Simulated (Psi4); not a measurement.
SnBr4 (charge +1): single-point calculation

System: SnBr4, charge +1, multiplicity 2.
Method: BLYP/def2-SVP, UKS (Psi4 1.11).

The run did not end well. The geometry is that of the parent species in another charge or spin state. The geometry comes from this level: PBE0-D4/def2-TZVP.

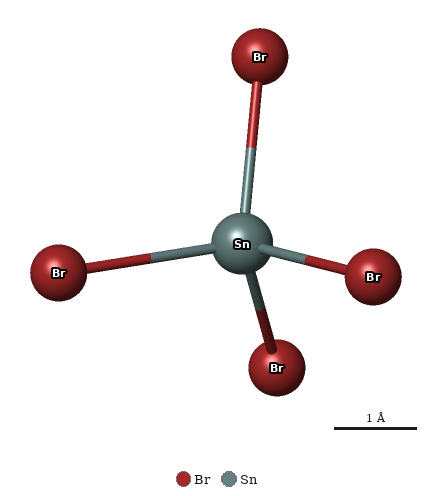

The input geometry (ball-and-stick view, seen at a tilt). Sticks mark near contacts. Bond lengths as drawn: Br–Sn 2.45 Å.

Input file (job.py)
```python
import psi4

psi4.set_memory(2200000000)
psi4.set_num_threads(1)
psi4.core.set_output_file('output.dat', False)

m = psi4.geometry("""
1 2
Br    -1.112740     0.012410     2.177700
Sn    -0.000040     0.000010     0.000030
Br     2.068690    -1.295650     0.148990
Br    -1.477800    -1.012430    -1.664820
Br     0.521880     2.295660    -0.661890
symmetry c1
no_reorient
no_com
""")

options = {'basis': 'def2-SVP', 'reference': 'uks', 'puream': True, 'e_convergence': 1e-09, 'd_convergence': 1e-06, 'scf_type': 'df', 'dft_radial_points': 99, 'dft_spherical_points': 590, 'maxiter': 150, 'level_shift': 0.3, 'level_shift_cutoff': 1e-09}
psi4.set_options(options)

result = psi4.energy('BLYP', molecule=m)
print('E =', round(result, 9))
for k, v in sorted(psi4.core.scalar_variables().items()):
    print(f'{k:45s} {v:18.10f}')
```

Run on 1 thread of AMD EPYC (Zen 3), 32 GiB of memory available, shared host.

Command:
```bash
python job.py
```

The program's output
```
=> Loading Basis Set <=

    Name: DEF2-SVP
    Role: ORBITAL
    Keyword: BASIS

    !!!  WARNING: ECP capability is in beta. Please check occupations closely.  !!!

         ---------------------------------------------------------
                                   SCF
                              UKS Reference
                        1 Threads,   2098 MiB Core
         ---------------------------------------------------------

  ==> Geometry <==

    Molecular point group: c1
    Full point group: C1

    Geometry (in Angstrom), charge = 1, multiplicity = 2:

       Center              X                  Y                   Z               Mass
    ------------   -----------------  -----------------  -----------------  -----------------
         BR          -1.112740000000     0.012410000000     2.177700000000    78.918337600000
         SN          -0.000040000000     0.000010000000     0.000030000000   119.902201630000
         BR           2.068690000000    -1.295650000000     0.148990000000    78.918337600000
         BR          -1.477800000000    -1.012430000000    -1.664820000000    78.918337600000
         BR           0.521880000000     2.295660000000    -0.661890000000    78.918337600000

  Running in c1 symmetry.

  Rotational constants: A =      0.01339  B =      0.01339  C =      0.01339 [cm^-1]
  Rotational constants: A =    401.54905  B =    401.54071  C =    401.53433 [MHz]
  Nuclear repulsion = 1640.415703942342589

  Charge       = 1
  Multiplicity = 2
  Electrons    = 161
  Nalpha       = 81
  Nbeta        = 80

  ==> Algorithm <==

  SCF Algorithm Type is DF.
  DIIS enabled.
  MOM disabled.
  Fractional occupation disabled.
  Guess Type is SAD.
  Energy threshold   = 1.00e-09
  Density threshold  = 1.00e-06
  Integral threshold = 1.00e-12

  ==> Primary Basis <==

  Basis Set: DEF2-SVP
    Blend: DEF2-SVP
    Number of shells: 58
    Number of basis functions: 154
    Number of Cartesian functions: 168
    Spherical Harmonics?: true
    Max angular momentum: 2

  Core potential: DEF2-SVP
    Number of shells: 4
    Number of ECP primitives: 18
    Number of ECP core electrons: 28
    Max angular momentum: 3

  ==> DFT Potential <==

   => LibXC <=

    Version 7.1.2

   => Composite Functional: BLYP <=

    BLYP GGA Exchange-Correlation Functional

    Deriv               =              1
    GGA                 =           TRUE
    Meta                =          FALSE

    Exchange Hybrid     =          FALSE
    MP2 Hybrid          =          FALSE

   => Exchange Functionals <=

    1.0000     XC_GGA_X_B88

   => Correlation Functionals <=

    1.0000     XC_GGA_C_LYP

   => LibXC Density Thresholds  <==

    XC_GGA_C_LYP:  1.00E-14
    XC_GGA_X_B88:  1.00E-15

   => Molecular Quadrature <=

    Radial Scheme          =       TREUTLER
    Pruning Scheme         =           NONE
    Nuclear Scheme         =       TREUTLER

    Blocking Scheme        =         OCTREE
    BS radius alpha        =              1
    Pruning alpha          =              1
    Radial Points          =             99
    Spherical Points       =            590
    Total Points           =         267504
    Total Blocks           =           2120
    Max Points             =            256
    Max Functions          =            110
    Weights Tolerance      =       1.00E-15

   => Loading Basis Set <=

    Name: (DEF2-SVP AUX)
    Role: JKFIT
    Keyword: DF_BASIS_SCF

  ==> Integral Setup <==

  DFHelper Memory: AOs need 0.200 GiB; user supplied 0.936 GiB.
  SCF_SUBTYPE=INCORE selected. In-core MEM_DF algorithm will be used.
  Using in-core AOs.

  ==> MemDFJK: Density-Fitted J/K Matrices <==

    J tasked:                   Yes
    K tasked:                    No
    wK tasked:                   No
    Memory [MiB]:               958
    Algorithm:                 Core
    Schwarz Cutoff:           1E-12
    Mask sparsity (%):      19.9781
    Fitting Condition:        1E-10

   => Auxiliary Basis Set <=

  Basis Set: (DEF2-SVP AUX)
    Blend: DEF2-UNIVERSAL-JKFIT
    Number of shells: 286
    Number of basis functions: 1282
    Number of Cartesian functions: 1793
    Spherical Harmonics?: true
    Max angular momentum: 5

  Cached 100.0% of DFT collocation blocks in 0.601 [GiB].

  Minimum eigenvalue in the overlap matrix is 1.3090474320E-02.
  Reciprocal condition number of the overlap matrix is 3.6413870976E-03.
    Using symmetric orthogonalization.

  ==> Pre-Iterations <==

  SCF Guess: Superposition of Atomic Densities via on-the-fly atomic UHF (no occupation information).

   -------------------------
    Irrep   Nso     Nmo
   -------------------------
     A        154     154
   -------------------------
    Total     154     154
   -------------------------

  ==> Iterations <==

                           Total Energy        Delta E     RMS |[F,P]|

   @DF-UKS iter SAD: -10503.60292059100357   -1.05036e+04   0.00000e+00
   @DF-UKS iter   1: -10508.34291058476265   -4.73999e+00   1.81480e-02 ADIIS/DIIS/SHIFT
   @DF-UKS iter   2: -10508.85742058198048   -5.14510e-01   1.50560e-02 ADIIS/DIIS/SHIFT
   @DF-UKS iter   3: -10509.51955092722892   -6.62130e-01   1.35030e-03 ADIIS/DIIS/SHIFT
   @DF-UKS iter   4: -10509.53717589196458   -1.76250e-02   2.31042e-04 ADIIS/DIIS/SHIFT
   @DF-UKS iter   5: -10509.53808048389146   -9.04592e-04   1.18813e-04 ADIIS/DIIS/SHIFT
   @DF-UKS iter   6: -10509.53851012760788   -4.29644e-04   5.41780e-05 DIIS/SHIFT
   @DF-UKS iter   7: -10509.53874693228681   -2.36805e-04   4.00231e-05 DIIS/SHIFT
   @DF-UKS iter   8: -10509.53891132229001   -1.64390e-04   3.13151e-05 DIIS/SHIFT
   @DF-UKS iter   9: -10509.53902287532765   -1.11553e-04   2.78780e-05 DIIS/SHIFT
[... 131 lines of further cycles ...]
   @DF-UKS iter 141: -10509.53984171423144   -5.78205e-06   1.19693e-05 DIIS/SHIFT
   @DF-UKS iter 142: -10509.53984797434896   -6.26012e-06   1.12393e-05 DIIS/SHIFT
   @DF-UKS iter 143: -10509.53985401128193   -6.03693e-06   1.11104e-05 DIIS/SHIFT
   @DF-UKS iter 144: -10509.53986017498391   -6.16370e-06   1.05849e-05 DIIS/SHIFT
   @DF-UKS iter 145: -10509.53986707585136   -6.90087e-06   7.14176e-06 DIIS/SHIFT
   @DF-UKS iter 146: -10509.53987287723430   -5.80138e-06   7.23114e-06 DIIS/SHIFT
   @DF-UKS iter 147: -10509.53987880841123   -5.93118e-06   6.14659e-06 DIIS/SHIFT
   @DF-UKS iter 148: -10509.53988191660392   -3.10819e-06   1.26807e-05 DIIS/SHIFT
   @DF-UKS iter 149: -10509.53988758739433   -5.67079e-06   1.08333e-05 DIIS/SHIFT
   @DF-UKS iter 150: -10509.53989273411935   -5.14673e-06   1.07022e-05 DIIS/SHIFT

PsiException: Could not converge SCF iterations in 150 iterations.

  Failed to converge.
```

Standard output
```
psi4.driver.p4util.exceptions.SCFConvergenceError: Could not converge SCF iterations in 150 iterations.
```

What the run reported

```json
{"quantity": "outcome", "value": "not converged"}
{"quantity": "wall time", "value": "3.3 min"}
{"quantity": "peak memory", "value": "1.2 GiB"}
```

What went wrong

The run did not converge: “psi4.driver.p4util.exceptions.SCFConvergenceError: Could not converge SCF iterations in 150 iterations.” Its last values aren't those of a finished run. Further notes kept with the run: occupations held by overlap or a lasting level shift; may not be the lowest state.
